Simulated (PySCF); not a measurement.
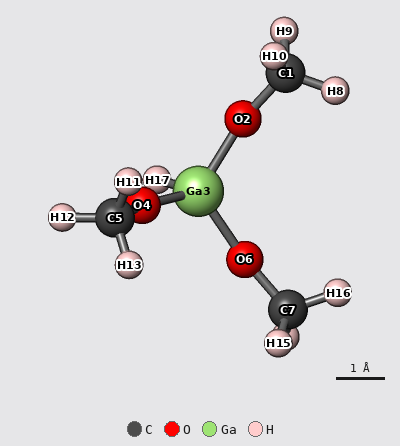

**Figure 1.** The input geometry (ball-and-stick view, seen at a tilt; atoms are numbered from 1 in the order of the input). Sticks mark near contacts. Bond lengths as drawn: C–H 1.10 Å, C–O 1.38 Å, Ga–H 1.50 Å and Ga–O 1.78 to 1.79 Å.

**Geometry relaxation of C₃H₁₀GaO₃ (charge −1)**

The run: geometry relaxation of C₃H₁₀GaO₃, charge −1, SMILES C[O][GaH-]([O]C)[O]C. Method and program: PBE0-D3(BJ)/ma-def2-SVP geometry optimisation, gas phase (PySCF 2.14.0).

### Log
```
step   0  E = -2269.79616720  max force = 0.043060
step   1  E = -2269.81028377  max force = 0.008821
step   2  E = -2269.81690803  max force = 0.005926
step   3  E = -2269.82350296  max force = 0.008913
step   4  E = -2269.83169612  max force = 0.012025
step   5  E = -2269.83631562  max force = 0.014414
step   6  E = -2269.83711596  max force = 0.006530
step   7  E = -2269.83751138  max force = 0.001739
step   8  E = -2269.83754857  max force = 0.000297
step   9  E = -2269.83755006  max force = 0.000166
optimisation converged
```

### Trajectory as extended XYZ (Å, eV, eV/Å), 10 frames, from step=0 to step=9
```
17
Properties=species:S:1:pos:R:3:forces:R:3 step=0 energy=-61764.29969
C    -0.7187    2.8410   -0.1794    0.2474  -1.4657   0.6730
O    -0.5525    1.6668    0.5288   -0.3567   2.1399  -0.8591
Ga   -0.2020   -0.0295    0.9596   -0.0820  -0.0243   0.3598
O     1.5243   -0.4750    0.8734    2.2142  -0.5361  -0.4267
C     2.7967   -0.7528    0.4136   -1.5578   0.3643   0.3695
O    -1.3157   -1.2246    0.2387   -1.2940  -1.4658  -1.2219
C    -1.9824   -2.0272   -0.6664    0.8826   1.0176   0.9218
H    -1.4226    2.7252   -1.0185   -0.2470   0.0717  -0.3496
H    -1.1205    3.6266    0.4821   -0.1087   0.3014   0.0837
H     0.2319    3.2122   -0.5944    0.2862   0.2326  -0.2054
H     3.2455    0.1078   -0.1073    0.2754   0.2463  -0.2214
H     3.4568   -1.0085    1.2593    0.2768  -0.0884   0.1486
H     2.8081   -1.6053   -0.2839    0.1312  -0.3034  -0.2776
H    -2.7026   -2.6737   -0.1379   -0.2369  -0.2345   0.0319
H    -1.2967   -2.6840   -1.2248    0.1604  -0.2936  -0.2707
H    -2.5480   -1.4366   -1.4043   -0.2537   0.1095  -0.3377
H    -0.5129   -0.0962    2.4253   -0.3372  -0.0715   1.5816
17
Properties=species:S:1:pos:R:3:forces:R:3 step=1 energy=-61764.68382
C    -0.7080    2.8011   -0.1954    0.0847  -0.4131   0.1630
O    -0.5790    1.7127    0.6079   -0.0440   0.2478  -0.0230
Ga   -0.2247   -0.0326    1.0735   -0.0489  -0.0100   0.1848
O     1.5538   -0.4910    0.9616    0.2498  -0.0723   0.0359
C     2.7601   -0.7443    0.3896   -0.4405   0.1116   0.0763
O    -1.3635   -1.2598    0.3081   -0.1708  -0.1843  -0.0718
C    -1.9474   -1.9947   -0.6750    0.2604   0.3018   0.2375
H    -1.4063    2.6389   -1.0463   -0.0273   0.0484  -0.1490
H    -1.1127    3.6608    0.3841   -0.0226   0.1055  -0.0716
H     0.2604    3.1416   -0.6248    0.0502   0.0751  -0.1371
H     3.1791    0.1330   -0.1516    0.0981   0.0286  -0.1283
H     3.5061   -1.0176    1.1690    0.1138  -0.0269  -0.0473
H     2.7325   -1.5929   -0.3297    0.0766  -0.0479  -0.1345
H    -2.7012   -2.6886   -0.2402   -0.0581  -0.0748  -0.0872
H    -1.2252   -2.6276   -1.2371    0.0197  -0.0634  -0.1427
H    -2.4888   -1.3719   -1.4214   -0.0423  -0.0068  -0.1587
H    -0.5465   -0.1012    2.5920   -0.0987  -0.0192   0.4536
17
Properties=species:S:1:pos:R:3:forces:R:3 step=2 energy=-61764.86408
C    -0.6785    2.6994   -0.2133    0.0873  -0.2963  -0.0346
O    -0.5913    1.6918    0.6927   -0.1051   0.3047   0.1598
Ga   -0.2587   -0.0394    1.2366   -0.0126  -0.0015   0.0145
O     1.5190   -0.4904    1.0449    0.2745  -0.1017   0.2213
C     2.6648   -0.7166    0.3526   -0.2894   0.0872  -0.0993
O    -1.3685   -1.2503    0.3967   -0.2459  -0.2305   0.1058
C    -1.8701   -1.9185   -0.6739    0.2177   0.2237   0.0195
H    -1.3577    2.4727   -1.0696    0.0177   0.0062  -0.0541
H    -1.0787    3.6281    0.2553   -0.0103   0.0166  -0.0108
H     0.3056    2.9832   -0.6571    0.0048  -0.0013  -0.0641
H     3.0273    0.1757   -0.2116    0.0103  -0.0052  -0.0605
H     3.4979   -1.0035    1.0352    0.0187  -0.0048  -0.0037
H     2.5796   -1.5465   -0.3891    0.0163   0.0111  -0.0587
H    -2.6475   -2.6534   -0.3613   -0.0096  -0.0148  -0.0103
H    -1.1028   -2.5056   -1.2327    0.0063   0.0073  -0.0575
H    -2.3647   -1.2530   -1.4213    0.0186  -0.0023  -0.0590
H    -0.5870   -0.1080    2.7801    0.0006   0.0015  -0.0082
17
Properties=species:S:1:pos:R:3:forces:R:3 step=3 energy=-61765.04354
C    -0.6370    2.5457   -0.2322    0.0986  -0.1131  -0.2819
O    -0.6096    1.6708    0.8011   -0.1415   0.2669   0.3804
Ga   -0.2935   -0.0465    1.4068    0.0356   0.0122  -0.1822
O     1.4814   -0.4918    1.1509    0.1848  -0.1038   0.4583
C     2.5204   -0.6750    0.3024   -0.0602   0.0478  -0.3150
O    -1.3787   -1.2430    0.5095   -0.2955  -0.2315   0.3503
C    -1.7557   -1.8042   -0.6639    0.1468   0.1095  -0.2686
H    -1.2946    2.2268   -1.0798    0.0593  -0.0084   0.0173
H    -1.0228    3.5436    0.0848   -0.0069  -0.0290   0.0269
H     0.3694    2.7460   -0.6790   -0.0436  -0.0444  -0.0208
H     2.7973    0.2411   -0.2778   -0.0404  -0.0453  -0.0139
H     3.4475   -0.9727    0.8471   -0.0285   0.0079   0.0223
H     2.3486   -1.4813   -0.4546   -0.0112   0.0639  -0.0037
H    -2.5466   -2.5769   -0.5143    0.0151   0.0168   0.0353
H    -0.9260   -2.3277   -1.2024   -0.0211   0.0594  -0.0024
H    -2.1881   -1.0749   -1.3947    0.0631  -0.0201   0.0091
H    -0.6232   -0.1144    2.9603    0.0456   0.0110  -0.2115
17
Properties=species:S:1:pos:R:3:forces:R:3 step=4 energy=-61765.26648
C    -0.5736    2.3186   -0.2513    0.1332   0.0585  -0.5796
O    -0.6322    1.6532    0.9245   -0.1826   0.2251   0.5528
Ga   -0.3298   -0.0549    1.5788    0.0337   0.0150  -0.1532
O     1.4445   -0.4967    1.2757    0.1247  -0.1035   0.6183
C     2.3032   -0.6127    0.2380    0.1544   0.0197  -0.5932
O    -1.3982   -1.2424    0.6388   -0.3047  -0.2139   0.5208
C    -1.5900   -1.6369   -0.6404    0.1071   0.0184  -0.6075
H    -1.2074    1.8762   -1.0641    0.1034   0.0013   0.0902
H    -0.9260    3.3736   -0.1485   -0.0152  -0.0614   0.0691
H     0.4608    2.4020   -0.6771   -0.1053  -0.0800   0.0199
H     2.4564    0.3366   -0.3396   -0.0774  -0.1057   0.0376
H     3.3243   -0.9133    0.5766   -0.0647   0.0148   0.0611
H     2.0085   -1.3888   -0.5165   -0.0209   0.1207   0.0569
H    -2.3706   -2.4321   -0.7169    0.0229   0.0324   0.0854
H    -0.6796   -2.0757   -1.1268   -0.0710   0.1051   0.0488
H    -1.9417   -0.8198   -1.3239    0.0990  -0.0612   0.0755
H    -0.6598   -0.1209    3.1370    0.0634   0.0146  -0.3031
17
Properties=species:S:1:pos:R:3:forces:R:3 step=5 energy=-61765.39219
C    -0.5020    2.0595   -0.2639    0.1422   0.2097  -0.6907
O    -0.6542    1.6475    1.0208   -0.1222   0.0679   0.4419
Ga   -0.3555   -0.0617    1.7004   -0.0304  -0.0018   0.1858
O     1.4250   -0.5030    1.3732    0.0002  -0.0467   0.4822
C     2.0515   -0.5412    0.1698    0.3097  -0.0127  -0.6780
O    -1.4182   -1.2496    0.7359   -0.1664  -0.0950   0.4235
C    -1.4004   -1.4466   -0.6075    0.0168  -0.0908  -0.7412
H    -1.1155    1.4899   -1.0091    0.1217   0.0783   0.1306
H    -0.8039    3.1273   -0.3918   -0.0277  -0.0491   0.0892
H     0.5552    2.0150   -0.6352   -0.1696  -0.0422   0.0383
H     2.0676    0.4399   -0.3725   -0.0425  -0.1606   0.0743
H     3.1248   -0.8317    0.2748   -0.0552   0.0121   0.0813
H     1.6199   -1.2850   -0.5495    0.0424   0.1478   0.1013
H    -2.1335   -2.2300   -0.9177    0.0096   0.0190   0.1002
H    -0.4139   -1.7967   -1.0085   -0.1512   0.0939   0.0640
H    -1.6745   -0.5407   -1.2086    0.0818  -0.1408   0.1014
H    -0.6837   -0.1270    3.2535    0.0408   0.0108  -0.2040
17
Properties=species:S:1:pos:R:3:forces:R:3 step=6 energy=-61765.41396
C    -0.5232    2.1621   -0.2586    0.0520   0.1763  -0.3051
O    -0.6562    1.6745    1.0086   -0.0174  -0.0429   0.1393
Ga   -0.3407   -0.0593    1.6342   -0.0402  -0.0092   0.1767
O     1.4545   -0.5077    1.3662   -0.0678   0.0052   0.1578
C     2.1477   -0.5627    0.1929    0.2151  -0.0264  -0.2995
O    -1.4335   -1.2699    0.7186   -0.0006   0.0221   0.1397
C    -1.4772   -1.5275   -0.6208   -0.0561  -0.1045  -0.3358
H    -1.1406    1.6346   -1.0250    0.0335  -0.0346   0.0521
H    -0.8416    3.2304   -0.3101   -0.0055  -0.0442   0.0416
H     0.5250    2.1521   -0.6463   -0.0449  -0.0615   0.0308
H     2.1980    0.4078   -0.3582   -0.0570  -0.0360   0.0312
H     3.2098   -0.8550    0.3707   -0.0462   0.0147   0.0333
H     1.7572   -1.3126   -0.5375   -0.0403   0.0509   0.0353
H    -2.2297   -2.3191   -0.8499    0.0205   0.0240   0.0515
H    -0.5171   -1.9038   -1.0501   -0.0082   0.0589   0.0477
H    -1.7747   -0.6530   -1.2492    0.0540   0.0036   0.0592
H    -0.6690   -0.1250    3.1786    0.0092   0.0034  -0.0557
17
Properties=species:S:1:pos:R:3:forces:R:3 step=7 energy=-61765.42472
C    -0.5082    2.1293   -0.2641    0.0195   0.0359  -0.0795
O    -0.6556    1.6720    1.0189   -0.0008  -0.0078   0.0270
Ga   -0.3455   -0.0607    1.6600   -0.0122  -0.0069   0.0243
O     1.4516   -0.5067    1.3768   -0.0053  -0.0048   0.0358
C     2.1151   -0.5492    0.1789    0.0409  -0.0012  -0.0894
O    -1.4343   -1.2702    0.7298    0.0036   0.0065   0.0222
C    -1.4555   -1.5073   -0.6198   -0.0084  -0.0181  -0.0792
H    -1.1206    1.5804   -1.0159   -0.0167  -0.0139   0.0056
H    -0.8190    3.1968   -0.3421    0.0038  -0.0275   0.0221
H     0.5409    2.0911   -0.6405    0.0019  -0.0033   0.0156
H     2.1360    0.4250   -0.3626   -0.0022   0.0089   0.0133
H     3.1814   -0.8377    0.3265   -0.0306   0.0107   0.0172
H     1.6992   -1.2894   -0.5437   -0.0119  -0.0087   0.0094
H    -2.2015   -2.2961   -0.8718    0.0152   0.0191   0.0305
H    -0.4846   -1.8661   -1.0333    0.0116  -0.0046   0.0153
H    -1.7367   -0.6192   -1.2322   -0.0064   0.0145   0.0136
H    -0.6739   -0.1263    3.1995   -0.0019   0.0013  -0.0040
17
Properties=species:S:1:pos:R:3:forces:R:3 step=8 energy=-61765.42574
C    -0.5013    2.1132   -0.2671   -0.0087   0.0148  -0.0015
O    -0.6541    1.6693    1.0218    0.0083  -0.0138  -0.0029
Ga   -0.3465   -0.0619    1.6700   -0.0010  -0.0030  -0.0129
O     1.4505   -0.5064    1.3792   -0.0101  -0.0016  -0.0013
C     2.0995   -0.5426    0.1711    0.0152  -0.0032  -0.0042
O    -1.4329   -1.2693    0.7339    0.0153   0.0146   0.0028
C    -1.4449   -1.4970   -0.6189   -0.0132  -0.0123  -0.0009
H    -1.1150    1.5584   -1.0136   -0.0029  -0.0031   0.0049
H    -0.8100    3.1796   -0.3515    0.0016   0.0038  -0.0056
H     0.5486    2.0687   -0.6388    0.0002  -0.0013   0.0062
H     2.1126    0.4344   -0.3649   -0.0022   0.0022   0.0060
H     3.1662   -0.8293    0.3099    0.0053   0.0011  -0.0065
H     1.6760   -1.2817   -0.5478   -0.0038  -0.0005   0.0046
H    -2.1893   -2.2842   -0.8752   -0.0011  -0.0016  -0.0064
H    -0.4711   -1.8534   -1.0269    0.0020   0.0000   0.0061
H    -1.7240   -0.6045   -1.2254   -0.0018   0.0028   0.0064
H    -0.6753   -0.1273    3.2086   -0.0029   0.0013   0.0052
17
Properties=species:S:1:pos:R:3:forces:R:3 step=9 energy=-61765.42578
C    -0.5026    2.1165   -0.2671   -0.0023  -0.0070  -0.0026
O    -0.6533    1.6690    1.0208    0.0032   0.0004   0.0031
Ga   -0.3453   -0.0621    1.6684    0.0004  -0.0012  -0.0085
O     1.4516   -0.5068    1.3779    0.0015  -0.0055   0.0073
C     2.1031   -0.5433    0.1712   -0.0070   0.0035  -0.0085
O    -1.4323   -1.2693    0.7336    0.0018   0.0008   0.0061
C    -1.4480   -1.4997   -0.6185    0.0044   0.0053  -0.0005
H    -1.1167    1.5619   -1.0134   -0.0013   0.0023   0.0009
H    -0.8117    3.1830   -0.3499    0.0005   0.0007   0.0006
H     0.5473    2.0726   -0.6392   -0.0005   0.0023  -0.0002
H     2.1158    0.4340   -0.3642    0.0028   0.0002   0.0009
H     3.1699   -0.8297    0.3105    0.0008   0.0010  -0.0004
H     1.6795   -1.2823   -0.5477    0.0022  -0.0004  -0.0002
H    -2.1931   -2.2869   -0.8733   -0.0007   0.0000   0.0010
H    -0.4744   -1.8566   -1.0272   -0.0018  -0.0021  -0.0001
H    -1.7272   -0.6071   -1.2250   -0.0028  -0.0019   0.0007
H    -0.6740   -0.1273    3.2073   -0.0013   0.0015   0.0005
```

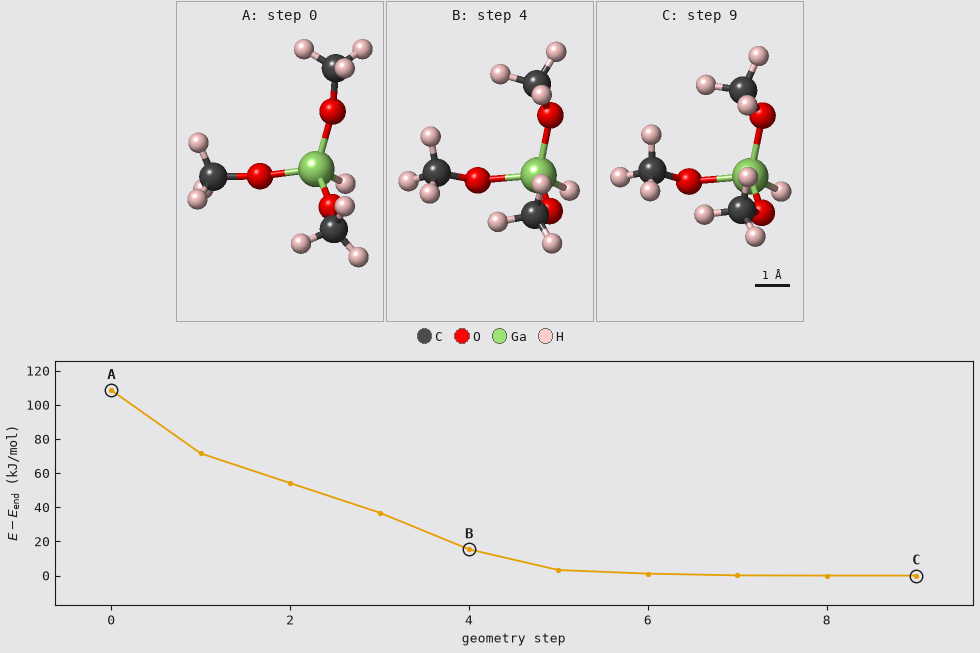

**Figure 2.** Frames of the relaxation (ball-and-stick view, seen at a tilt) above the curves, on which the letters mark them (steps are counted from 0).

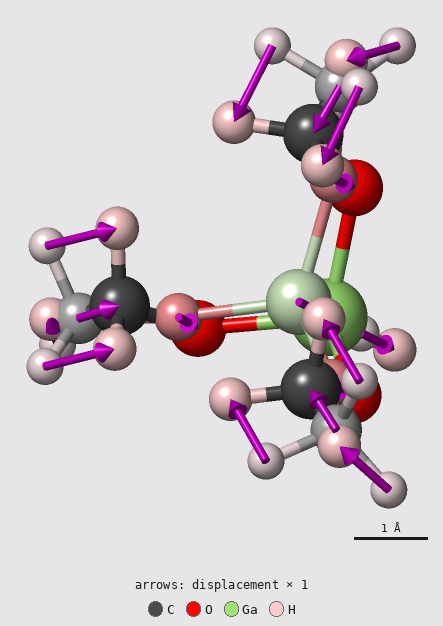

**Figure 3.** Start (faint) and end (solid) with the displacements as pink arrows, at true length (ball-and-stick view, seen at a tilt). The two geometries are laid on each other by the best rigid fit. The largest moves after the best rigid fit, 1.20 Å, are those of H8, H11 and H13. By element the largest moves are H 1.20 Å, C 0.76 Å, Ga 0.72 Å, O 0.52 Å. Distances before and after: Ga3–O4 1.785 → 1.874 Å, Ga3–O6 1.785 → 1.874 Å, Ga3–H17 1.500 → 1.575 Å, C1–H10 1.102 → 1.115 Å. Among the angles that change: Ga3–O6–C7 162.7° → 127.3°, O2–Ga3–H17 103.7° → 110.0°, O2–Ga3–O4 114.5° → 108.9°. After 9 geometry steps the energy has fallen by 108.7 kJ/mol. Largest force component: 2.2 eV/Å at the start, 0.0085 eV/Å at the end. (Atoms are counted from 1 in the order of the input.)

The run was set up as follows.

### Input
```
{"job": {"xc": "PBE0", "basis": "ma-def2-SVP", "d3": "d3bj", "grid": 1, "kind": "geom"}, "charge": -1, "multiplicity": 1}
C     -0.718663     2.840992    -0.179350
O     -0.552544     1.666827     0.528754
Ga    -0.202035    -0.029536     0.959611
O      1.524252    -0.474999     0.873444
C      2.796683    -0.752756     0.413575
O     -1.315670    -1.224574     0.238703
C     -1.982347    -2.027229    -0.666442
H     -1.422646     2.725225    -1.018531
H     -1.120455     3.626564     0.482082
H      0.231951     3.212233    -0.594417
H      3.245478     0.107830    -0.107299
H      3.456769    -1.008541     1.259305
H      2.808076    -1.605256    -0.283932
H     -2.702596    -2.673671    -0.137940
H     -1.296648    -2.684025    -1.224821
H     -2.547957    -1.436634    -1.404284
H     -0.512908    -0.096200     2.425335
```

The first line tells a small driver script what to run in PySCF; the rest is the geometry in Å.

Run as:
```bash
OMP_NUM_THREADS=1 python <driver script> task.json out
```

### Key numbers

- outcome: converged
- total energy: −2269.837550 hartree
- hardware: 1 CPU thread, shared host
- wall time: 1.8 min
- peak memory: 0.84 GiB

Hardware used: one thread of AMD EPYC 9R45. The machine was shared with other jobs.
